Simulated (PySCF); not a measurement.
C4H8O2Si (SMILES C=C[SiH2]OC(C)=O)

Input

```
{"job": {"kind": "uv", "xc": "CAM-B3LYP", "basis": "def2-SVPD", "ip": true}, "charge": 0, "multiplicity": 1}
C     -2.519723     0.298026     0.003536
C     -2.392407    -0.912532    -0.551378
Si    -0.752565    -1.717382    -0.896971
O      0.382894    -0.545020    -0.358423
C      1.687143    -0.835865    -0.455768
C      2.566277     0.270824     0.041213
O      2.072137    -1.886214    -0.903225
H     -1.642970     0.890157     0.285977
H     -3.499958     0.747174     0.198126
H     -3.304531    -1.464997    -0.815307
H     -0.561397    -1.972630    -2.351282
H     -0.586908    -2.978077    -0.123156
H      2.320339     0.496731     1.089032
H      2.372160     1.184008    -0.540511
H      3.618912    -0.018321    -0.048760
```

Run with:

```sh
OMP_NUM_THREADS=1 python probes_run.py task.json out
```

Geometry: PBE0-D3(BJ)/def2-SVP.

These are results of PySCF 2.14.0, CAM-B3LYP/def2-SVPD, SCF density, gas phase, not measurements.

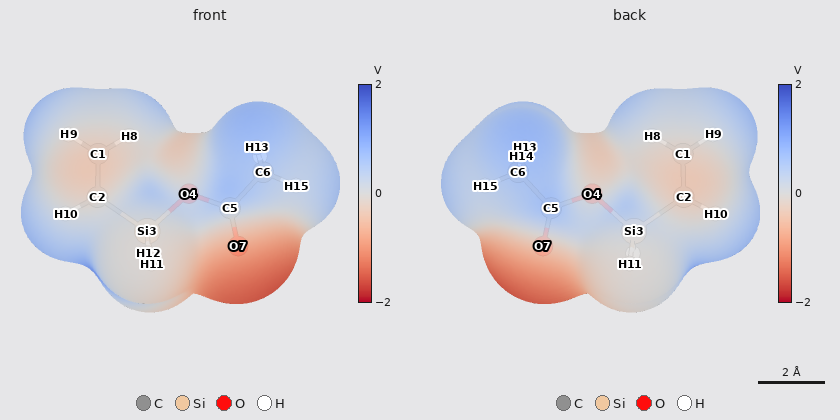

Figure 1. The electrostatic potential painted on the density surface at 0.001 e/bohr³, seen from the front and from behind; red is negative and blue positive.

Question: Describe the electrostatic potential map.

Answer: The most negative region (about −1.5 V, or −35 kcal/mol for a unit charge) lies over O7, the most positive (about +1.1 V, or +25 kcal/mol for a unit charge) over Si3. O7 is a likely acceptor of a hydrogen bond.

Question: How polar is the molecule by this calculation?

Answer: Its dipole moment is 2.51 D.

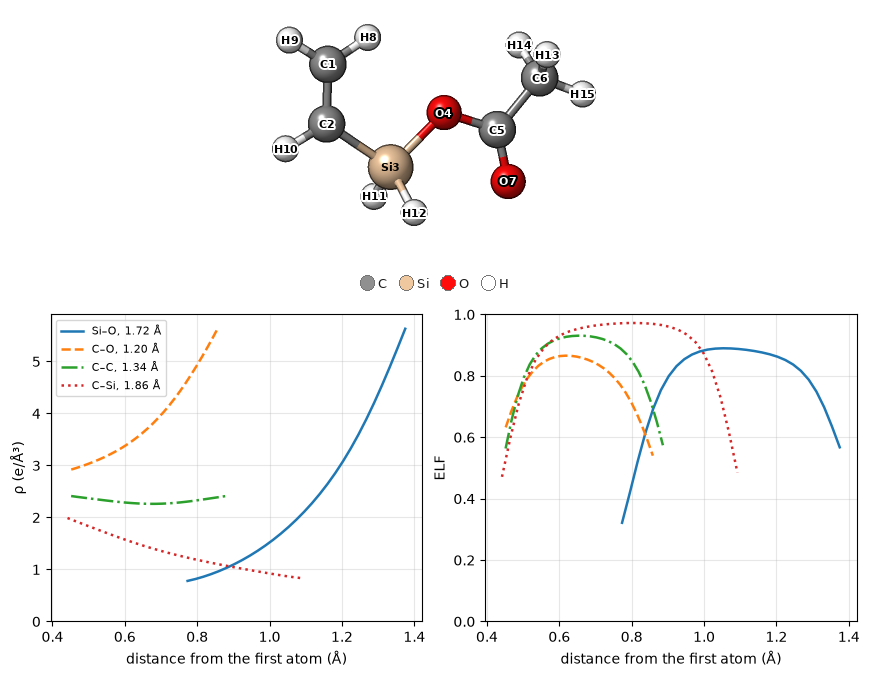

Figure 2. Total electron density and ELF along straight lines between neighbouring atoms. The curves leave out the atomic cores. The structure is drawn too.

Question: What can be read from the curves?

Answer: Si–O (1.72 Å): the density is about 0.97 e/Å³ at the midpoint; the ELF peaks at about 0.90 between the atoms: a shared but strongly polarised pair.
C–O (1.20 Å): the density is about 3.4 e/Å³ at the midpoint; the ELF peaks at about 0.85 between the atoms (a short, multiple covalent bond).
C–C (1.34 Å): the density is about 2.3 e/Å³ at the midpoint; the ELF peaks at about 0.95 between the atoms (a short, multiple covalent bond).
C–Si (1.86 Å): ρ at the midpoint is about 1 e/Å³; the ELF peaks at about 1 between the atoms; a covalent bond.

Run time: the TDDFT CAM-B3LYP/def2-SVPD run behind this (15 atoms in its input) took 11 min (wall time) on one thread of Intel Xeon at 2.5 GHz, with a peak memory of 1 GiB. The host was shared, so the time is rough.
